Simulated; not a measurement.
# How many bands does the GW gap of TeWO (2H monolayer (Janus)) need?

How do accuracy and time trade against each other in G0W0 on TeWO (2H monolayer (Janus))?

Calculated with an electronic-structure code; G0W0 on PBE, plane waves, PAW; PAW set soft_1.

## 1. The starting structure

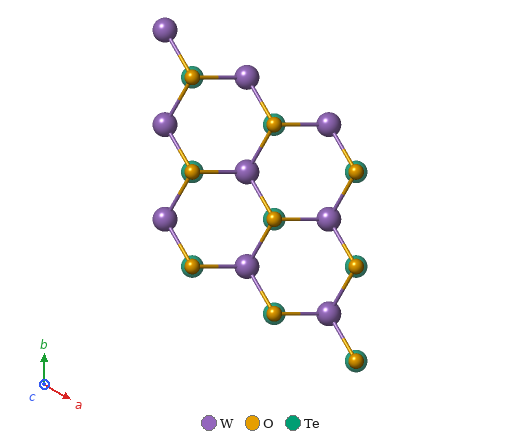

Start, viewed from above; tungsten purple, oxygen orange, tellurium teal. 3×3×1 cells are drawn.

The cell holds 3 atoms: 1 W, 1 O and 1 Te. Cell: a = 3.187 Å, b = 3.187 Å, c = 29.300 Å, α = 90.0°, β = 90.0°, γ = 120.0°. Vacuum lies along c.

Structure file:

```cif
data_structure
_symmetry_space_group_name_H-M 'P 1'
_symmetry_Int_Tables_number 1
_cell_length_a 3.1874
_cell_length_b 3.1874
_cell_length_c 29.3000
_cell_angle_alpha 90.000
_cell_angle_beta 90.000
_cell_angle_gamma 120.000
_cell_volume 257.80
loop_
_atom_site_label
_atom_site_type_symbol
_atom_site_fract_x
_atom_site_fract_y
_atom_site_fract_z
_atom_site_occupancy
W1 W 0.33333 0.66667 0.51540 1
O2 O 0.66667 0.33333 0.55201 1
Te3 Te 0.66667 0.33333 0.44799 1
```

The structure was relaxed with PBE. The runs that relaxed it are not among those shown. Spin-orbit coupling is left out unless a step names it. The Coulomb interaction is cut off across the vacuum.

## 2. 82 empty bands, screening to 27 eV

G0W0 replaces the xc potential by the self-energy, built once from these orbitals. Only a window of levels is corrected, while the sums run over the empty bands that the input names. This step takes PAW set soft_1 files.

input.yaml

```yaml
crystal:
  lattice:
    - [3.1874273731, 0.0, 0.0]
    - [-1.5937136866, 2.7603930778, 0.0]
    - [0.0, 0.0, 29.3]
  atoms:
    - { symbol: W, position: [0.3333333333, 0.6666666667, 0.5153992336] }
    - { symbol: O, position: [0.6666666667, 0.3333333333, 0.5520064464] }
    - { symbol: Te, position: [0.6666666667, 0.3333333333, 0.4479935536] }
  periodic: [true, true, false]
kpoints:
  mp_grid: { grid: [6, 6, 1] }
hamiltonian:
  xc: pbe
  pseudopotentials: { kind: paw, paw: { folder: soft_1 } }
scf:
  occupations: { method: fixed }
gw:
  n_empty_bands: 82
  ecut_chi: 27.0
  qp_bands: [v2, c2]
  qp_kpoints: band_edges
  screening: { model: contour_deformation }
```

Command:

```bash
$ dft run input.yaml --threads 8 --pin off --max-ram 17510MiB --backend cpu --events-out ev --progress --plain --runs-dir out
```

Numbers of over 12 decimals in the logs are rounded to 6 here.

Log:

```text
Engine: dft, aarch64-unknown-linux-gnu
Pseudopotentials: kind: paw
Pseudopotential: W, paw, valence charge 14, recommended cutoff 420 eV (normal), soft_1/W.paw
Pseudopotential: O, paw, valence charge 6, recommended cutoff 420 eV (normal), soft_1/O.paw
Pseudopotential: Te, paw, valence charge 16, recommended cutoff 420 eV (normal), soft_1/Te.paw
Functional definition: PBE
  parameter kappa = 0.804
  parameter beta = 0.066725
  exchange = pbe_x(kappa = kappa, mu = beta*pi^2/3)
  correlation = pbe_c(beta = beta)
Crystal: 3 atoms, lattice volume = 257.798 Å³
Basis set: ecut = 420 eV, 5113 PW (Γ)
Bands: 22, of which v1, the nominal top of the filled ones, is band 18 counted from 1 (17 counted from 0)
Symmetry: 6 space group operations
Space group: P3m1 (ITA 156), of the structure as read, at distance tolerance 6.4e-5 Å
k-points: 7 of 36 (time reversal used)
Non-local potential: W, projectors of the file, l = 0: 3, l = 1: 2, l = 2: 2, l = 3: 1
Non-local potential: O, projectors of the file, l = 0: 2, l = 1: 2, l = 2: 1
Non-local potential: Te, projectors of the file, l = 0: 2, l = 1: 2, l = 2: 2, l = 3: 1
PAW form: soft (Blöchl's): semilocal exchange-correlation on the pseudo side does not see the compensation charge
PAW one-centre angular grid: W, 590 points (default); XC on 64 Gauss nodes
PAW one-centre angular grid: O, 110 points (default); XC on 64 Gauss nodes
PAW one-centre angular grid: Te, 590 points (default); XC on 64 Gauss nodes
Initial density: superposition of atomic densities (neutral atoms: chi_scale 0, normalization atom)
Initial wavefunctions: pseudopotential atomic-orbital guess
Functional: x = pbe(κ = 0.804, μ = 0.219515), c = pbe(β = 0.066725)
SCF iter   1: F=—  HF=-17934.594840 eV  |F-HF|=—  |Δ(HF+E_count)|=         —  Δρ=4.80e-2  dr2=1.10e1  ethr=3.10e-3  ⟨swp⟩=7.9  Hψ=912  notcnv=0  defer=14
preconditioner: auto → Resta (q_TF=auto, 1.965 Å⁻¹)  ε∞=2.3  [insulator: Δε(μ)=1.801 eV  Ē_g=8.181 eV  n_scr=18 (ndim 8)  ℏωp=9.3 eV  f_vac=0.764  ε∞_Penn≈2.3  vacuum switching on, ρ_ref=4.9e-3 e/Å³]
SCF iter   2: F=—  HF=-17935.360696 eV  |F-HF|=—  |Δ(HF+E_count)|=   7.66e-1  Δρ=6.85e-2  dr2=5.04e1  ethr=3.10e-3  ⟨swp⟩=6.4  Hψ=558  notcnv=0  defer=12  recentre
SCF iter   3: F=—  HF=-17933.265162 eV  |F-HF|=—  |Δ(HF+E_count)|=    2.10e0  Δρ=2.22e-2  dr2=4.15e0  ethr=3.10e-3  ⟨swp⟩=6.1  Hψ=523  notcnv=0  defer=13
SCF iter   4: F=—  HF=-17932.778115 eV  |F-HF|=—  |Δ(HF+E_count)|=   4.87e-1  Δρ=7.84e-3  dr2=2.15e-1  ethr=3.10e-3  ⟨swp⟩=3.4  Hψ=292  notcnv=0  defer=12
SCF iter   5: F=—  HF=-17932.774831 eV  |F-HF|=—  |Δ(HF+E_count)|=   3.28e-3  Δρ=7.22e-3  dr2=1.79e-1  ethr=5.96e-4  ⟨swp⟩=3.7  Hψ=384  notcnv=0  defer=13
SCF iter   6: F=—  HF=-17932.752920 eV  |F-HF|=—  |Δ(HF+E_count)|=   2.19e-2  Δρ=2.51e-3  dr2=2.17e-2  ethr=4.97e-4  ⟨swp⟩=2.6  Hψ=221  notcnv=0  defer=13
SCF iter   7: F=—  HF=-17932.751548 eV  |F-HF|=—  |Δ(HF+E_count)|=   1.37e-3  Δρ=3.75e-4  dr2=7.45e-4  ethr=6.03e-5  ⟨swp⟩=3.4  Hψ=321  notcnv=0  defer=14
SCF iter   8: F=—  HF=-17932.751505 eV  |F-HF|=—  |Δ(HF+E_count)|=   4.31e-5  Δρ=2.32e-4  dr2=1.44e-4  ethr=2.07e-6  ⟨swp⟩=3.0  Hψ=334  notcnv=0  defer=14
SCF iter   9: F=—  HF=-17932.751489 eV  |F-HF|=—  |Δ(HF+E_count)|=   1.61e-5  Δρ=1.35e-4  dr2=3.83e-5  ethr=4.00e-7  ⟨swp⟩=3.3  Hψ=326  notcnv=0  defer=14
SCF iter  10: F=—  HF=-17932.751480 eV  |F-HF|=—  |Δ(HF+E_count)|=   8.83e-6  Δρ=5.76e-5  dr2=7.48e-6  ethr=1.06e-7  ⟨swp⟩=3.0  Hψ=283  notcnv=0  defer=13
SCF iter  11: F=—  HF=-17932.751478 eV  |F-HF|=—  |Δ(HF+E_count)|=   2.00e-6  Δρ=6.91e-6  dr2=1.20e-7  ethr=2.78e-10  ⟨swp⟩=13.1  Hψ=1248  notcnv=0
SCF iter  12: F=-17932.751478 eV  HF=-17932.751478 eV  |F-HF|=1.44e-8  |Δ(HF+E_count)|=   1.16e-8  Δρ=3.66e-6  dr2=2.18e-8  ethr=2.78e-10  ⟨swp⟩=3.3  Hψ=364  notcnv=0
SCF 1 converged in 12 iterations: F = -17932.751478 eV  dr2 = 2.18e-8
  greatest PAW one-centre occupation: 0.999 electrons in one spin orbital (limit 2), on the W atom at site 0 (counted from 0), in its partial waves of l = 0
NSCF: frozen V_eff on 7 k-points
G₀W₀ screening: q 1/7
[... further progress lines ...]
SCF converged after 12 iterations
Free energy (F): -17932.751478 eV
Harris-Foulkes:  -17932.751478 eV  (|F-HF|=1.44e-8)
Internal energy: -17932.751478 eV  (E = F + TS)
E sigma→0 (E₀):  -17932.751478 eV
Fermi energy:    -4.596465 eV
--- Per-component energies (eV) ---
  E_band       = -1048.836902
  E_kinetic    = 760.868183
  E_local      = -80082.742261  (includes V_loc(G=0)·N_el)
  E_nonlocal   = 93.847900
  E_hartree    = 39602.088411
  E_xc         = -460.875362
  E_vxc        = -423.579314  (∫ρ·V_xc dr)
  E_paw        = -13411.548821  (= ΣΔE_a)
  E_vpaw       = -601.405535  (= ΣTr[D̂ρ^β])
  E_aug_tail   = 0.000963  (compensation charges beyond the density's cutoff)
  E_ewald      = 35565.609510
  E_smearing   = -0.000000  (= −TS)
  E_closure    = 0.000000  (closes the sum)
  Σ components = -17932.751478   (vs F -17932.751478, Δ=0.00e0)
--- Band table (eV; the first three rows and the last of 7) ---
  k-point 0: bands = [... 14 lower, -8.9977, -5.7465, -5.7465, -4.5965, -2.4538 (-2.4537°), -2.4538 (-2.4537°), -2.2976, -1.2122]
  k-point 1: bands = [... 14 lower, -8.5805, -6.9283, -6.0002, -5.0143, -2.8996, -2.3194 (-2.3194°), -2.2937, -1.6157]
  k-point 2: bands = [... 14 lower, -9.4904, -7.9588, -6.1239, -5.8750, -3.8354, -2.5833, -1.8634, -0.8539]
  k-point 6: bands = [... 14 lower, -9.4809, -9.2675, -7.4666, -5.8638, -3.8339, -3.0141, -1.4254, -0.9860]
  ° read free of the cell's end (the report's vacuum.weakly_bound_levels)
--- G₀W₀: contour deformation, 7 samples at zero and on the imaginary axis and 2 off it, 36 q-points, 82 empty bands' worth ---
  eigenvalues of the whole cell's RPA ε∞ on this k-mesh (on a slab, of 1 + 4πα/V) = 1.1633, 4.4107, 4.4107; static W/v taken at q = 0 is 0.444721
  gw.qp_kpoints: band_edges: 7 of 7 stored k-points solved, in 1 pass; an edge of the gap read off the rows below is read off those points alone
    ik  band        ε_KS         Σx   Σc(E_QP)       V_xc       Z   E_QP_lin       E_QP  E_QP is
     0    17     -5.7465   -20.4328     1.5212   -19.3643  0.7255    -5.2996    -5.2938  root
     0    18     -4.5965   -19.9953     1.5275   -18.7028  0.7244    -4.3626    -4.3615  root
     0    19     -2.4538   -16.4564    -3.5309   -21.1030  0.7221    -1.2726    -1.3382  root
     0    20     -2.4538   -16.4564    -3.5309   -21.1030  0.7221    -1.2726    -1.3382  root
     1    17     -6.0002   -19.7871     1.5297   -18.6793  0.7273    -5.5835    -5.5783  root
     1    18     -5.0143   -21.0443     1.8424   -19.4941  0.7199    -4.7241    -4.7221  root
     1    19     -2.8996   -13.6608    -3.1745   -17.8361  0.7329    -1.8680    -1.8988  root
     1    20     -2.3194   -16.2613    -3.4041   -20.7611  0.7166    -1.1648    -1.2238  root
     2    17     -6.1239   -19.0785     1.7099   -17.7032  0.7362    -5.7928    -5.7893  root
     2    18     -5.8750   -20.3285     2.1638   -18.3999  0.7094    -5.6416    -5.6398  root
     2    19     -3.8354   -13.9253    -3.1502   -18.0367  0.7337    -2.8364    -2.8741  root
     2    20     -2.5833   -15.7197    -3.4525   -20.2754  0.7198    -1.4199    -1.4801  root
     3    17     -6.0856   -18.8522     1.8945   -17.2249  0.7426    -5.8205    -5.8183  root
     3    18     -5.7971   -20.6342     2.2689   -18.5483  0.7178    -5.6145    -5.6141  root
     3    19     -3.8800   -12.9405    -3.3418   -17.2019  0.7342    -2.9247    -2.9604  root
     3    20     -2.4874   -16.4883    -3.8270   -21.4613  0.7115    -1.2680    -1.3414  root
     4    17     -7.1490   -18.2986     2.0515   -16.4715  0.7328    -6.9255    -6.9245  root
     4    18     -5.4417   -20.4105     1.8424   -18.8934  0.7223    -5.1191    -5.1164  root
     4    19     -3.6353   -14.6000    -2.9702   -18.5674  0.7328    -2.5943    -2.6381  root
     4    20     -2.7171   -14.2836    -3.4852   -18.8027  0.7206    -1.6499    -1.6833  root
     5    17     -7.5992   -20.1891     3.0696   -17.1233  0.7164    -7.5953    -7.5953  root
     5    18     -5.5923   -19.4893     1.6936   -18.0979  0.7251    -5.2924    -5.2900  root
     5    19     -3.8191   -14.1540    -3.1744   -18.2799  0.7282    -2.8286    -2.8676  root
     5    20     -2.7837   -15.6414    -3.6243   -20.3582  0.7096    -1.6530    -1.6913  root
     6    17     -7.4666   -20.9071     3.1385   -17.7933  0.7125    -7.4420    -7.4420  root
     6    18     -5.8638   -18.4172     1.3884   -17.3658  0.7241    -5.5299    -5.5268  root
     6    19     -3.8339   -15.1495    -3.3687   -19.5400  0.7179    -2.7637    -2.8120  root
     6    20     -3.0141   -14.7984    -3.2214   -19.0251  0.7218    -1.9781    -2.0087  root
```

It took 11 s on 8 threads of Arm Neoverse V1, shared host; peak memory 1.1 GiB.

Reading the cycles: dr2 is the Hartree energy of the density residual (eV), the measure of convergence; HF is the Harris–Foulkes estimate of the energy, which meets the free energy F at convergence.

This step gave:

- bands summed: 100
- plane waves in the screening matrix: 103
- q-points in the mesh: 36
- G0W0 gap on the mesh: 1.401 eV
- k of the valence top: 0, 0, 0
- k of the conduction bottom: 0, -0.5, 0
- starting gap on the mesh: 0.7164 eV
- Z at the valence top: 0.7244
- Z at the conduction bottom: 0.7342
- least direct G0W0 gap on the computed points: 2.422 eV

The gap on the mesh goes from 0.72 eV to 1.40 eV, a correction of +0.68 eV. Between the two edge states, bare exchange in place of the xc potential would open the gap by 5.55 eV, and correlation takes back 4.87 eV.

## 3. 232 empty bands, screening to 54 eV

Another rung: the empty bands reach about as high as the screening cutoff, so the two stay in balance.

Edit input.yaml of step 2 so:

```diff
@@ -18,4 +18,4 @@
 gw:
-  n_empty_bands: 82
-  ecut_chi: 27.0
+  n_empty_bands: 232
+  ecut_chi: 54.0
   qp_bands: [v2, c2]
```

Log:

```text
[...]
Crystal: 3 atoms, lattice volume = 257.798 Å³
Basis set: ecut = 420 eV, 5113 PW (Γ)
Bands: 22, of which v1, the nominal top of the filled ones, is band 18 counted from 1 (17 counted from 0)
Symmetry: 6 space group operations
[...]
k-points: 7 of 36 (time reversal used)
[...]
SCF iter   1: F=—  HF=-17934.594840 eV  |F-HF|=—  |Δ(HF+E_count)|=         —  Δρ=4.80e-2  dr2=1.10e1  ethr=3.10e-3  ⟨swp⟩=7.9  Hψ=912  notcnv=0  defer=14
[...]
SCF iter  12: F=-17932.751478 eV  HF=-17932.751478 eV  |F-HF|=1.44e-8  |Δ(HF+E_count)|=   1.16e-8  Δρ=3.66e-6  dr2=2.18e-8  ethr=2.78e-10  ⟨swp⟩=3.3  Hψ=364  notcnv=0
SCF 1 converged in 12 iterations: F = -17932.751478 eV  dr2 = 2.18e-8
[...]
NSCF: frozen V_eff on 7 k-points
G₀W₀ screening: q 1/7
[... further progress lines ...]
SCF converged after 12 iterations
Free energy (F): -17932.751478 eV
[...]
Internal energy: -17932.751478 eV  (E = F + TS)
E sigma→0 (E₀):  -17932.751478 eV
Fermi energy:    -4.596465 eV
[...]
--- Band table (eV; the first three rows and the last of 7) ---
  k-point 0: bands = [... 14 lower, -8.9977, -5.7465, -5.7465, -4.5965, -2.4538 (-2.4537°), -2.4538 (-2.4537°), -2.2976, -1.2122]
  k-point 1: bands = [... 14 lower, -8.5805, -6.9283, -6.0002, -5.0143, -2.8996, -2.3194 (-2.3194°), -2.2937, -1.6157]
  k-point 2: bands = [... 14 lower, -9.4904, -7.9588, -6.1239, -5.8750, -3.8354, -2.5833, -1.8634, -0.8539]
  k-point 6: bands = [... 14 lower, -9.4809, -9.2675, -7.4666, -5.8638, -3.8339, -3.0141, -1.4254, -0.9860]
  ° read free of the cell's end (the report's vacuum.weakly_bound_levels)
[...]
bands read: the sum over 250 bands ends inside a degenerate multiplet in 1 slot, whose members it reads at an even weight; the widest, k=0: bands 250 to 251 (counted from 1) at 1/2 each
[...]
0    17     -5.7465   -20.4328     1.1398   -19.3643  0.7175    -5.6753    -5.6752  root
     0    18     -4.5965   -19.9953     1.3700   -18.7028  0.7129    -4.5191    -4.5189  root
     0    19     -2.4538   -16.4564    -3.8148   -21.1030  0.7113    -1.5893    -1.6221  root
     0    20     -2.4538   -16.4564    -3.8148   -21.1030  0.7113    -1.5893    -1.6221  root
     1    17     -6.0002   -19.7871     1.1358   -18.6793  0.7199    -5.9722    -5.9721  root
     1    18     -5.0143   -21.0443     1.6451   -19.4941  0.7085    -4.9197    -4.9194  root
     1    19     -2.8996   -13.6608    -3.4907   -17.8361  0.7249    -2.2050    -2.2151  root
     1    20     -2.3194   -16.2613    -3.7043   -20.7611  0.7069    -1.4935    -1.5240  root
[...]
6    17     -7.4666   -20.9071     2.9905   -17.7933  0.7052    -7.5904    -7.5900  root
     6    18     -5.8638   -18.4172     1.0250   -17.3658  0.7167    -5.8902    -5.8902  root
     6    19     -3.8339   -15.1495    -3.7380   -19.5400  0.7079    -3.1578    -3.1814  root
     6    20     -3.0141   -14.7984    -3.5079   -19.0251  0.7136    -2.2806    -2.2952  root
```

Run time: 42 s. Hardware: 8 threads; peak memory 2.8 GiB.

This step gave:

```
bands summed                                 : 250
plane waves in the screening matrix          : 197
q-points in the mesh                         : 36
G0W0 gap on the mesh                         : 1.243 eV
k of the valence top                         : 0, 0, 0
k of the conduction bottom                   : 0, -0.5, 0
starting gap on the mesh                     : 0.7164 eV
Z at the valence top                         : 0.7129
Z at the conduction bottom                   : 0.7258
least direct G0W0 gap on the computed points : 2.410 eV
```

Against the run with 6×6×1 mesh, 82 empty bands, screening to 27 eV, PAW set soft_1 files, the gap moves by −0.16 eV.

## 4. 499 empty bands, screening to 90 eV

Edit input.yaml of step 3 so:

```diff
@@ -17,5 +17,6 @@
   occupations: { method: fixed }
+  convergence: { dr2_threshold: 1.0e-10 }
 gw:
-  n_empty_bands: 232
-  ecut_chi: 54.0
+  n_empty_bands: 499
+  ecut_chi: 90.0
   qp_bands: [v2, c2]
```

Log:

```text
[...]
Crystal: 3 atoms, lattice volume = 257.798 Å³
Basis set: ecut = 420 eV, 5113 PW (Γ)
Bands: 22, of which v1, the nominal top of the filled ones, is band 18 counted from 1 (17 counted from 0)
Symmetry: 6 space group operations
[...]
k-points: 7 of 36 (time reversal used)
[...]
1    20     -2.3194   -16.2613    -3.9298   -20.7611  0.7027    -1.7342    -1.7494  root
[...]
6    17     -7.4666   -20.9071     2.7851   -17.7933  0.7019    -7.7991    -7.7953  root
     6    18     -5.8638   -18.4172     0.8064   -17.3658  0.7130    -6.1108    -6.1088  root
     6    19     -3.8339   -15.1495    -3.9502   -19.5400  0.7012    -3.3851    -3.3935  root
     6    20     -3.0140   -14.7984    -3.7139   -19.0252  0.7096    -2.4914    -2.5012  root
[key lines of the parts left out:]
SCF converged after 15 iterations
Free energy (F): -17932.751478 eV
Fermi energy:    -4.596438 eV
```

It took 3.5 min on 8 threads; peak memory 7.1 GiB; 26 min of CPU time.

Numbers from this step:

```yaml
bands_summed: 517
plane_waves_in_the_screening_matrix: 543
g0w0_gap_on_the_mesh: 1.240 eV
k_of_the_valence_top: 0, 0, 0
k_of_the_conduction_bottom: 0, -0.5, 0
starting_gap_on_the_mesh: 0.7164 eV
least_direct_g0w0_gap_on_the_computed_points: 2.435 eV
```

Against the run with 6×6×1 mesh, 232 empty bands, screening to 54 eV, PAW set soft_1 files, the gap moves by −0.003 eV.

## 5. 918 empty bands, screening to 135 eV

Edit input.yaml of step 4 so:

```diff
@@ -17,6 +17,5 @@
   occupations: { method: fixed }
-  convergence: { dr2_threshold: 1.0e-10 }
 gw:
-  n_empty_bands: 499
-  ecut_chi: 90.0
+  n_empty_bands: 918
+  ecut_chi: 135.0
   qp_bands: [v2, c2]
```

Log:

```text
[...]
Crystal: 3 atoms, lattice volume = 257.798 Å³
Basis set: ecut = 420 eV, 5113 PW (Γ)
Bands: 22, of which v1, the nominal top of the filled ones, is band 18 counted from 1 (17 counted from 0)
Symmetry: 6 space group operations
[...]
k-points: 7 of 36 (time reversal used)
[...]
1    20     -2.3194   -16.2613    -4.0890   -20.7611  0.6986    -1.9020    -1.9087  root
[...]
6    17     -7.4666   -20.9071     2.6411   -17.7933  0.7027    -7.9487    -7.9393  root
     6    18     -5.8638   -18.4172     0.6747   -17.3658  0.7114    -6.2452    -6.2405  root
     6    19     -3.8339   -15.1495    -4.0838   -19.5400  0.6974    -3.5233    -3.5272  root
     6    20     -3.0141   -14.7984    -3.8516   -19.0251  0.7093    -2.6338    -2.6390  root
[key lines of the parts left out:]
SCF converged after 12 iterations
Free energy (F): -17932.751478 eV
Fermi energy:    -4.596465 eV
```

The job ended after 16 min (8 threads; peak memory 14 GiB).

Numbers from this step:

```
bands summed                                 : 936
plane waves in the screening matrix          : 817
G0W0 gap on the mesh                         : 1.275 eV
k of the valence top                         : 0, 0, 0
k of the conduction bottom                   : 0, -0.5, 0
starting gap on the mesh                     : 0.7164 eV
least direct G0W0 gap on the computed points : 2.451 eV
```

Against the run with 6×6×1 mesh, 499 empty bands, screening to 90 eV, PAW set soft_1 files, the gap moves by +0.04 eV.

(Part 1 of 2 ends here.)

[Paths, hosts, dates, memory and timing lines, banners, echoed tables and standing remarks are left out of the program output.]

[Logs are printed without paths, hosts, clocks, repeated set-up lines and the standing remarks that a program may print on its own settings, such as how far it seeks lower states.]

[Runs of the session that timed out or met a known fault of the program may be left out.]

[Cells called generated may have been cut or substituted from an entry of the Crystallography Open Database or the Materials Project.]

[Hosts, paths, dates, database ids (printed as entryN), source tags and the programs' standing remarks are cut or masked in the printed files.]
